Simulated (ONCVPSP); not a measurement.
Run report: Ti, pseudopotential generation

System: titanium (Ti, Z = 22), core [Ne] 3s2, reference valence 3p6 3d2 4s1 (an ion of charge +1), valence charge 10.
Method: ONCV potential, PBE, scalar-relativistic, made with ONCVPSP 4.0.1.

**Results in brief**

- outcome: generated, with a spurious state above the valence levels
- cutoffs needed: 32 Ha and 38 Ha (the cutoffs at which the residual kinetic energy of the hardest occupied pseudo-wave falls to 1 and 0.1 mHa per electron)
- ghost test: no bound ghost flagged; GHOST(+) flagged for s at 26.4 eV
- configuration tests: 1 of 4 tests not solved
- rms error of d²Exc/dni dnj: 4.56 mHa without and 4.45 mHa with the model core
- largest excitation error among the tests solved: +9.3 meV (all-electron minus pseudo) for 3p6 3d2 4s0
- clearest signs, in the scattering phases, of states that the all-electron atom lacks: s near 1.0 Ha
- range over which the phases arctan(r R′/R) at the test radius agree within 0.05 rad (a looser test near the poles than one of phase shifts): s: between about -2.2 and 0.7 Ha; p: over the whole range computed; d: over the whole range computed; f: not judged, local potential alone
- hardware: 1 CPU thread, shared host
- wall time: 3.8 s

**Remarks**

The scattering phases show an s state near 1.0 Ha, 1.4 Ha above the channel's reference energy, that the all-electron atom lacks; it spoils states at that energy. Warnings of the program, in the generation or the tests: wellstate: negative energy specified for n= 4 l= 1; psatom: WARNING lschvkbb convergence error n,l,iter= 1 0 40.

**Input**
```
# ATOM AND REFERENCE CONFIGURATION
# atsym  z   nc   nv     iexc    psfile
  Ti 22.00    4    3        4      upf
#
#   n    l    f
    1    0    2.00
    2    0    2.00
    2    1    6.00
    3    0    2.00
    3    1    6.00
    3    2    2.00
    4    0    1.00
#
# PSEUDOPOTENTIAL AND OPTIMIZATION
# lmax
    2
#
#   l,   rc,      ep,       ncon, nbas, qcut
    0    2.35    0.00    4    8    2.70
    1    1.70    0.00    3    6    9.20
    2    1.80    0.00    4    9   10.00
#
# LOCAL POTENTIAL
# lloc, lpopt,  rc(5),   dvloc0
    4    5    1.60   -1.00
#
# VANDERBILT-KLEINMAN-BYLANDER PROJECTORs
# l, nproj, debl
    0    2    3.50
    1    2    1.60
    2    2    0.70
#
# MODEL CORE CHARGE
# icmod, fcfact, rcfact
    3    5.75    1.05
#
# LOG DERIVATIVE ANALYSIS
# epsh1, epsh2, depsh
   -3.00    5.00    0.02
#
# OUTPUT GRID
# rlmax, drl
    6.00    0.01
#
# TEST CONFIGURATIONS
# ncnf
    4
# nvcnf
#   n    l    f
    3
    3    1    6.00
    3    2    2.00
    4    0    2.00
#
    3
    3    1    6.00
    3    2    2.00
    4    0    0.00
#
    3
    3    1    6.00
    3    2    1.00
    4    0    0.00
#
    4
    3    1    6.00
    3    2    2.00
    4    0    0.00
    4    1    2.00
#
```

Command:
```bash
oncvpsp.x < Ti.dat > Ti.out
```

**Output (extracts)**
```
ONCVPSP  (Optimized Norm-Conservinng Vanderbilt PSeudopotential)
scalar-relativistic version 4.0.1

#   n    l    f        energy (Ha)
    1    0    2.00    -1.7919978E+02
    2    0    2.00    -1.9998229E+01
    2    1    6.00    -1.6592863E+01
    3    0    2.00    -2.5694540E+00
    3    1    6.00    -1.6960543E+00
    3    2    2.00    -4.1776036E-01
    4    0    1.00    -3.8038938E-01

Reference configufation results
  iterations    24
  all-electron total energy (Ha)   -8.53294436D+02

Begin loop to  construct optimized pseudo wave functions
and semi-local pseudopoentials for all angular momenta

   Wellstate for l =  0  n =  7
     eigenvalue =   3.1196
     asymptotic potential =   3.6196
     half-point radius =  4.4110

Calculating optimized projector #   1

 for l=   0

    Fraction of norm inside rc  0.230366
    Optimizing pswf for qcut=   2.70 a_B^-1,  ecut=   3.63 Ha
    Residual kinetic energy error=  1.84D-04 Ha

    Energy error per electron        Cutoff
         Ha          eV             Ha
         0.01000     0.27211        1.78
         0.00100     0.02721        2.83
         0.00010     0.00272        5.67
         0.00001     0.00027       29.41

Calculating optimized projector #   2

 for l=   0

    Fraction of norm inside rc  0.102122
    Optimizing pswf for qcut=   2.70 a_B^-1,  ecut=   3.63 Ha
    Residual kinetic energy error=  2.50D-01 Ha

    Energy error per electron        Cutoff
         Ha          eV             Ha
         0.01000     0.27211        9.28
         0.00100     0.02721       21.00
         0.00010     0.00272       35.19
         0.00001     0.00027       39.64

WARNING wellstate: negative energy specified for n= 4 l=  1
WARNING scattering state with energy  0.25000000
WARNING will be used for the first projector

   Wellstate for l =  1  n =  5
     eigenvalue =   0.2500
     asymptotic potential =   0.7500
     half-point radius =  6.5701

Calculating optimized projector #   1

 for l=   1

    Fraction of norm inside rc  0.909758
    Optimizing pswf for qcut=   9.21 a_B^-1,  ecut=  42.42 Ha
    Residual kinetic energy error=  3.70D-09 Ha

    Energy error per electron        Cutoff
         Ha          eV             Ha
         0.01000     0.27211       15.42
         0.00100     0.02721       20.40
         0.00010     0.00272       24.73
         0.00001     0.00027       28.62

Calculating optimized projector #   2

 for l=   1

    Fraction of norm inside rc  0.042866
    Optimizing pswf for qcut=   9.21 a_B^-1,  ecut=  42.42 Ha
    Residual kinetic energy error=  5.74D-10 Ha

    Energy error per electron        Cutoff
         Ha          eV             Ha
         0.01000     0.27211       11.04
         0.00100     0.02721       16.47
         0.00010     0.00272       21.50
         0.00001     0.00027       25.58

   Wellstate for l =  2  n =  4
     eigenvalue =   0.2822
     asymptotic potential =   0.7822
     half-point radius =  4.0934

Calculating optimized projector #   1

 for l=   2

    Fraction of norm inside rc  0.709898
    Optimizing pswf for qcut=  10.01 a_B^-1,  ecut=  50.05 Ha
    Residual kinetic energy error=  1.96D-08 Ha

    Energy error per electron        Cutoff
         Ha          eV             Ha
         0.01000     0.27211       26.09
         0.00100     0.02721       32.42
         0.00010     0.00272       37.66
         0.00001     0.00027       41.67

Calculating optimized projector #   2

 for l=   2

    Fraction of norm inside rc  0.143950
    Optimizing pswf for qcut=  10.01 a_B^-1,  ecut=  50.05 Ha
    Residual kinetic energy error=  3.89D-08 Ha

    Energy error per electron        Cutoff
         Ha          eV             Ha
         0.01000     0.27211       24.75
         0.00100     0.02721       31.98
         0.00010     0.00272       37.66
         0.00001     0.00027       42.08

Construct Vanderbilt / Kleinmman-Bylander projectors

B matrix Hermiticity error, ll=   0
   1   2    9.7338E-05

  Orthonormal projector coefficients  6.8981E+00  9.3851E-01

B matrix Hermiticity error, ll=   1
   1   2   -1.0799E-04

  Orthonormal projector coefficients -3.9249E-01  3.7570E-01

B matrix Hermiticity error, ll=   2
   1   2    4.6717E-05

  Orthonormal projector coefficients -5.9758E+00 -1.4158E+00

Model core correction analysis
  based on d2Exc/dn_idn_j

d2excae - all-electron derivatives

   -3.612439D-02   -2.577475D-02   -3.871145D-03
   -2.577504D-02   -2.443197D-02   -1.259953D-02
   -3.867690D-03   -1.259365D-02   -4.304533D-02

d2excps - pseudofunction derivatives with no core correction

   -4.474840D-02   -3.232639D-02   -3.506634D-03
   -3.232705D-02   -2.938798D-02   -1.323758D-02
   -3.502491D-03   -1.323001D-02   -4.415894D-02

rms 2nd derivative error    4.559567E-03

rmatch, rhocmatch    0.5791   12.6194

Teter function model core charge with specified parameters

d2excps - pseudofunction derivatives with core correction

   -4.386361D-02   -3.245404D-02   -3.507252D-03
   -3.245473D-02   -2.962758D-02   -1.324040D-02
   -3.503110D-03   -1.323283D-02   -4.415897D-02

rms 2nd derivative error    4.452786E-03

Pseudoatom total energy  -37.354007

Diagnostic tests using Vanderbilt-Kleinman-Bylander pseudopotentials
  1 or more projectors used as specified by nproj input data

   l    rcore       rmatch      e in        delta e   norm test  slope test

   0   2.3618271   2.4335372  -0.3803894  -0.0000001   1.0000038   0.9999987
   0   2.3618271   2.4335372   3.1196106   0.0000519   1.0001042   1.0001042

   1   1.7098465   1.7617612  -1.6960543  -0.0000021   1.0001027   1.0001073
   1   1.7098465   1.7617612   0.2500000   0.0000213   1.0001485   1.0001485

   2   1.8044255   1.8592118  -0.4177604  -0.0000009   1.0000541   1.0000583
   2   1.8044255   1.8592118   0.2822396   0.0000001   1.0001376   1.0001376

 Testing for bound ghosts
   n   l    E NL Schr. Eq   E Basis Diag.   E Cutoff

   1   0       -0.380389       -0.375800     46.57

   2   1       -1.696056       -1.696046     53.28

   3   2       -0.417761       -0.415522    136.09

 Testing for highly-localized positive-energy ghosts
       l    <radius>/rc     E Basis Diag.   E Cutoff

       0        0.573619        0.970605     46.57  WARNING - GHOST(+)

Test configuration 0

   n   l     f        eae           eps        diff
   1   0  2.0000 -179.19977875
   2   0  2.0000  -19.99822907
   2   1  6.0000  -16.59286259
   3   0  2.0000   -2.56945398
   3   1  6.0000   -1.69605428   -1.69605634   -2.07D-06
   3   2  2.0000   -0.41776036   -0.41776122   -8.60D-07
   4   0  1.0000   -0.38038938   -0.38038949   -1.09D-07

    Total energies and differences
      AE_ref= -8.53294436D+02  AE_tst= -8.53294436D+02  dif=  0.00D+00
      PS_ref= -3.73540071D+01  PS_tst= -3.73540071D+01  dif=  6.39D-14
      PSP excitation error= -6.39D-14

Test configuration 1

   n   l     f        eae           eps        diff
   1   0  2.0000 -178.92814636
   2   0  2.0000  -19.73206107
   2   1  6.0000  -16.32622220
   3   0  2.0000   -2.30174004
   3   1  6.0000   -1.42810959   -1.43103449   -2.92D-03
   3   2  2.0000   -0.15651097   -0.15810884   -1.60D-03
   4   0  2.0000   -0.16415853   -0.16417787   -1.93D-05

    Total energies and differences
      AE_ref= -8.53294436D+02  AE_tst= -8.53564434D+02  dif= -2.70D-01
      PS_ref= -3.73540071D+01  PS_tst= -3.76240705D+01  dif= -2.70D-01
      PSP excitation error=  6.51D-05

Test configuration 2

   n   l     f        eae           eps        diff
   1   0  2.0000 -179.52514372
   2   0  2.0000  -20.31618171
   2   1  6.0000  -16.91144416
   3   0  2.0000   -2.88664728
   3   1  6.0000   -2.01257144   -2.00721216    5.36D-03
   3   2  2.0000   -0.72322626   -0.71965912    3.57D-03

    Total energies and differences
      AE_ref= -8.53294436D+02  AE_tst= -8.52795674D+02  dif=  4.99D-01
      PS_ref= -3.73540071D+01  PS_tst= -3.68555875D+01  dif=  4.98D-01
      PSP excitation error=  3.42D-04

Test configuration 3

psatom: WARNING lschvkbb convergence error n,l,iter=   1   0  40
ea(ii),et,emin,emax -7.905010E-01 -8.048629E-01 -8.048629E-01 -8.048629E-01
run_config: WARNING for fully non-local PS atom, stg. 1
 WARNING no output for configuration 4

Test configuration 4

   n   l     f        eae           eps        diff
   1   0  2.0000 -179.02388509
   2   0  2.0000  -19.82362440
   2   1  6.0000  -16.41796995
   3   0  2.0000   -2.39602954
   3   1  6.0000   -1.52219028   -1.51737102    4.82D-03
   3   2  2.0000   -0.24237734   -0.23966166    2.72D-03
   4   1  2.0000   -0.09496522   -0.09503114   -6.59D-05

    Total energies and differences
      AE_ref= -8.53294436D+02  AE_tst= -8.53333359D+02  dif= -3.89D-02
      PS_ref= -3.73540071D+01  PS_tst= -3.73928602D+01  dif= -3.89D-02
      PSP excitation error= -7.02D-05
```

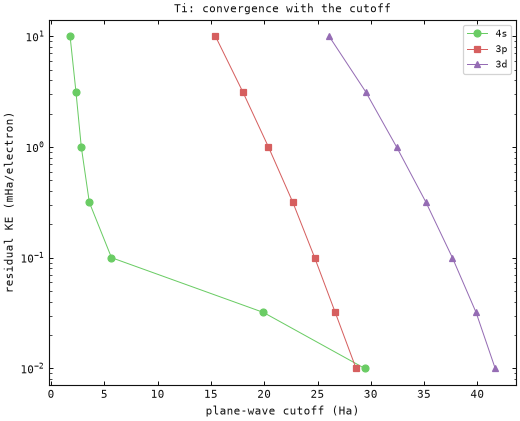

Figure 1. Residual kinetic energy of the pseudo-waves (the first of each channel, and further valence shells) beyond the plane-wave cutoff, as the generator prints it.

- Cutoffs for the occupied states: 32 Ha for 1 mHa and 38 Ha for 0.1 mHa per electron. The first is set by 3d.
- Hardest wave at 1 mHa per electron: 3d, with rc = 1.80 bohr and qcut = 10 1/bohr. The optimisation minimises, but can't always remove, the kinetic energy above qcut²/2 = 50.0 Ha, and a larger rc would as a rule soften the wave at some cost in transferability.
- Cutoffs for 1 mHa per electron: 3d: 32 Ha; 3p: 20 Ha; 4s: 2.8 Ha.

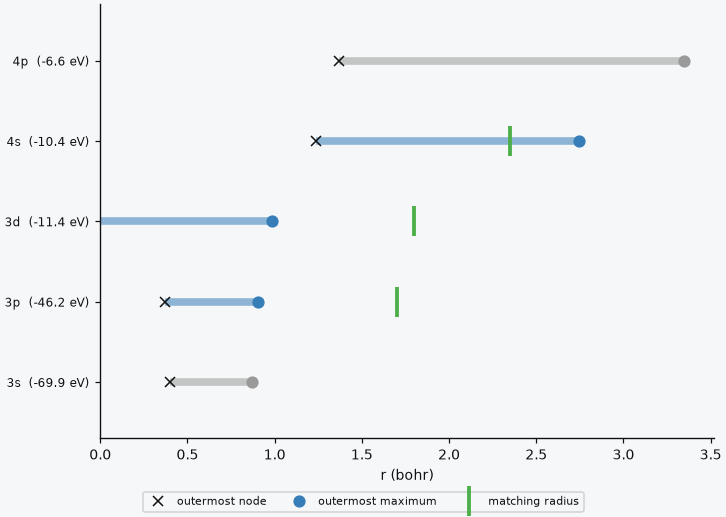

Figure 2. Outer shells of the all-electron reference atom: each bar runs from the outermost node (or the nucleus) to the outermost maximum of u(r); the tick is the radius chosen for the pseudo-wave. Shells without a tick have no pseudo-wave of their own. Levels, nodes and maxima are from ld1.x, scalar-relativistic.

- Radii against the shells: 3p: 1.70 bohr, outside the maximum; 3d: 1.80 bohr, outside the maximum; 4s: 2.35 bohr, between node and maximum.

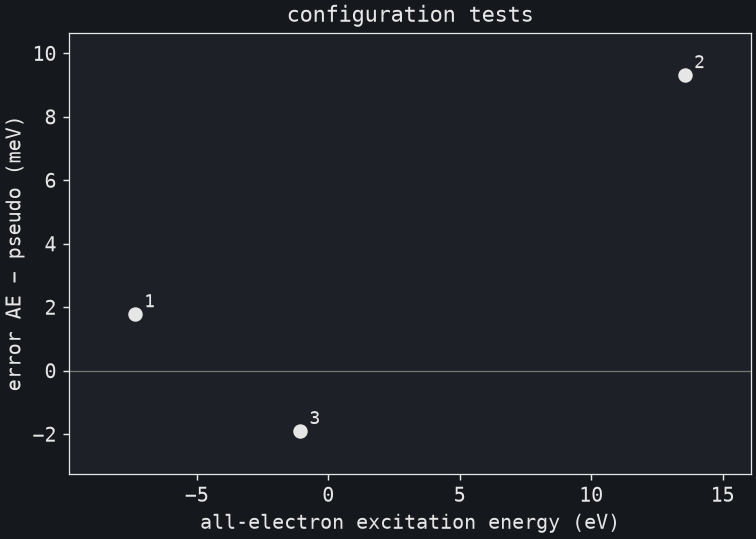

Figure 3. Errors, all-electron minus pseudo, of the energies of valence configurations relative to the unpolarised reference 3p6 3d2 4s1. Points: 1 = 3p6 3d2 4s2; 2 = 3p6 3d2 4s0; 3 = 3p6 3d2 4s0 4p2. Not all tests gave a result: 1 of 4 tests not solved.

- Worst configuration: 3p6 3d2 4s0 (charge +2): the error is +9.3 meV on an all-electron energy of +13.57 eV relative to the reference, or 0.069 %.
- Configurations within 10 meV and within 50 meV: 3 and 3 of 3.

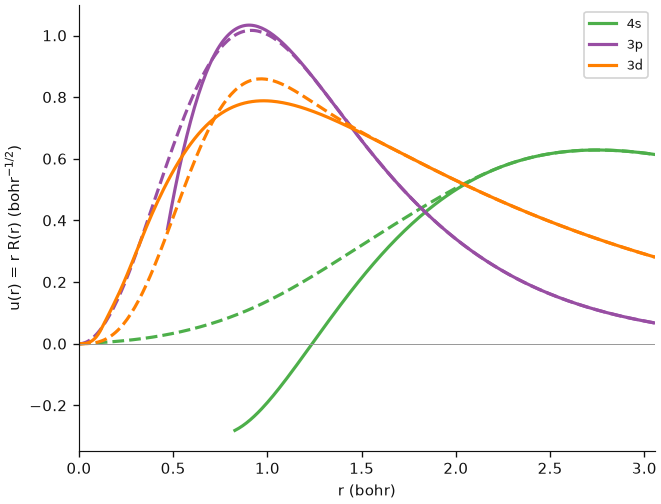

Figure 4. Pseudo-waves (dashed) against the all-electron radial functions (solid). The innermost oscillations of some all-electron curves aren't drawn. Reference configuration 3p6 3d2 4s1.

- Matching radii: 4s at 2.35 bohr; 3p at 1.70 bohr; 3d at 1.80 bohr. The curves merge smoothly, so the plot gives these only roughly.
- Nodes of the pseudo-waves: 4s has no node; 3p has no node; 3d has no node.
- Cutoffs needed: 32 Ha (loose) and 38 Ha (tight), as the cutoffs at which the residual kinetic energy of the hardest occupied pseudo-wave falls to 1 and 0.1 mHa per electron.
